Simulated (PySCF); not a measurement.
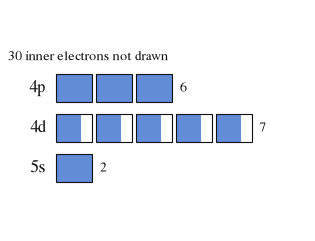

The outer shells of the nominal configuration: a box for each of the 2l + 1 orbitals, shaded by the share of the shell that is filled, with the electron count at the right.

Atomic calculation, with input and output: Ru⁻

System: Ru⁻, configuration 1s2 2s2 2p6 3s2 3p6 3d10 4s2 4p6 4d7 5s2, multiplicity 4.
Method: unrestricted HF, x2c-TZVPPall plus 1 even-tempered diffuse shell per l, spin-free X2C-1e, Gaussian nucleus (PySCF).

**Input**
```python
from pyscf import gto, scf, dft, mp, cc
import basis_set_exchange as bse
mol = gto.M(atom="Ru 0 0 0", charge=-1, spin=3, symmetry="D2h",
            basis=gto.basis.parse(bse.get_basis("x2c-TZVPPall", elements=["Ru"], fmt="nwchem", augment_diffuse=1)),
            nucmod="G")
mf = scf.UHF(mol).sfx2c1e()
mf.irrep_nelec = {'Ag': (9, 8), 'B1g': (2, 2), 'B2g': (2, 1), 'B3g': (2, 1), 'B1u': (3, 3), 'B2u': (3, 3), 'B3u': (3, 3)}
mf.kernel()
```

The script is an equivalent of what the driver set up; the driver started from orbitals of its own, so the log can be shorter than this script's would be, and it computed the properties (radii, ⟨L²⟩, response) afterwards. It held the occupations shell by shell, which the script's counts by irreducible representation don't always enforce.

Hardware: 1 CPU thread, shared host.

**The program's output (extracts)**
```
damping factor = 0
level_shift factor = 0
DIIS = <class 'pyscf.scf.diis.CDIIS'>
diis_start_cycle = 1
diis_space = 10
diis_damp = 0
SCF conv_tol = 1e-09
SCF conv_tol_grad = None
number electrons alpha = 24  beta = 21
cycle= 1 E= -4527.98299728938  delta_E= -0.00695  |g|= 0.0331  |ddm|= 0.0468
cycle= 2 E= -4527.98332209321  delta_E= -0.000325  |g|= 0.00838  |ddm|= 0.0106
cycle= 3 E= -4527.98335527782  delta_E= -3.32e-05  |g|= 0.00268  |ddm|= 0.00739
cycle= 4 E= -4527.98335906377  delta_E= -3.79e-06  |g|= 0.00112  |ddm|= 0.00249
cycle= 5 E= -4527.9833616469  delta_E= -2.58e-06  |g|= 0.000212  |ddm|= 0.00575
cycle= 6 E= -4527.98336182081  delta_E= -1.74e-07  |g|= 9.96e-05  |ddm|= 0.003
cycle= 7 E= -4527.98336190336  delta_E= -8.25e-08  |g|= 5.71e-05  |ddm|= 0.00265
cycle= 8 E= -4527.98336195859  delta_E= -5.52e-08  |g|= 2.19e-05  |ddm|= 0.00329
cycle= 9 E= -4527.9833619674  delta_E= -8.81e-09  |g|= 3.23e-06  |ddm|= 0.00174
cycle= 10 E= -4527.98336196749  delta_E= -8.91e-11  |g|= 4.42e-07  |ddm|= 0.00018
converged SCF energy = -4527.98336196749  <S^2> = 3.9342945  2S+1 = 4.0911096
```

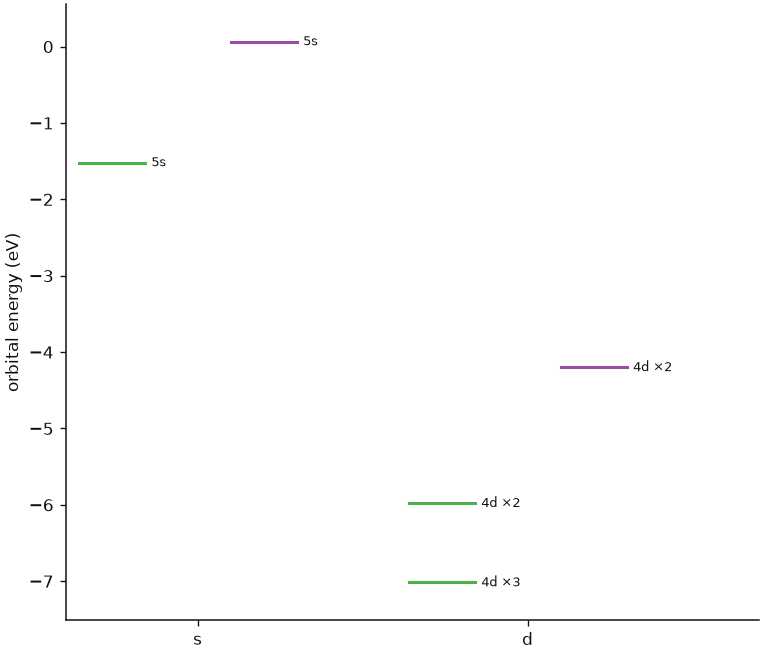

Orbital energies of the mean field, from the top down to −7.01 eV, by angular momentum, α spin at the left of each column and β at the right; ×n counts the orbitals under one label. The highest filled orbital is 5s β at 0.0592 eV, the lowest empty one p β at 2.87 eV. A filled level above zero isn't a property of the atom (see the remarks).

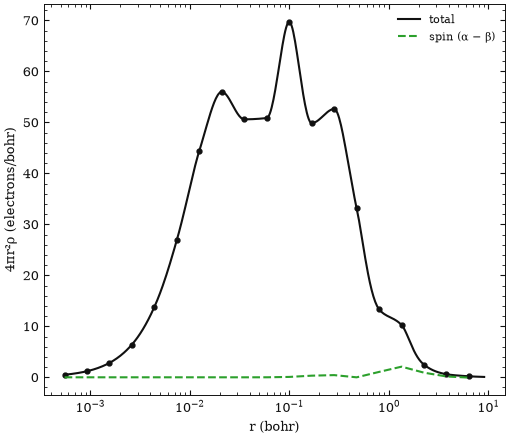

Spherically averaged radial density 4πr²ρ of the mean field and its spin part; markers are the stored points, which are sparse, and the line is a monotone interpolation between them. The largest stored value is 69.7 electrons/bohr at r = 0.10 bohr. Root-mean-square radii of the shells: 3s 0.428, 3p 0.432, 4s 1.09, 4p 1.22, 4d 1.85, 5s 5.52 bohr. That of 5s is set by the basis, since the level lies above zero.

**Summary**

- outcome: converged; a filled orbital lies above zero
- total energy: −4527.9834 hartree
- ⟨S²⟩: 3.934
- ⟨L²⟩: 12.06
- SCF iterations: 10
- CPU time: 2.8 s (integrals apart)

**Remarks**

The highest filled orbital (5s, 0.0592 eV) lies above zero. Hartree–Fock in this basis doesn't bind the extra electron, and only the finite basis holds it. Radii and densities are those of the two-component orbitals, without the picture-change correction, so the innermost s shells come out slightly too small (about 1 % for 1s near Z = 40, more for heavier atoms).
